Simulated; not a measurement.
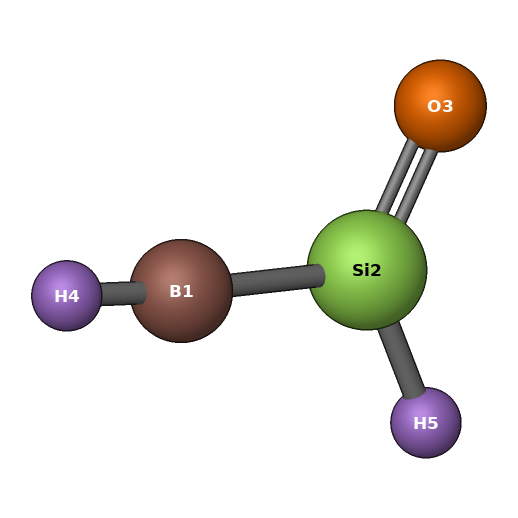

The questions are on Mulliken charges. The species is neutral and a spin doublet. The computed structure is the end point of a PBE0-D4/def2-TZVP optimisation. No frequency run is at hand to confirm it as a minimum. Method: UKS PBE0-D4/def2-TZVP.

Which atom carries the highest charge (most positive or least negative)?

Answer. Si2 (0.38 e).

And the lowest?

Answer. O3 (−0.49 e).

Give the Mulliken charges atom by atom.

```
atom  value (e)
  B1      −0.01
 Si2       0.38
  O3      −0.49
  H4       0.12
  H5      −0.01
```

Mulliken values depend strongly on the basis set and can even reverse the polarity of a bond.

The PBE0-D4/def2-TZVP relaxation behind this (5 atoms in its input) took 25 s on 2 threads of Arm Neoverse V1. The host was shared with other jobs. The program was a development build.
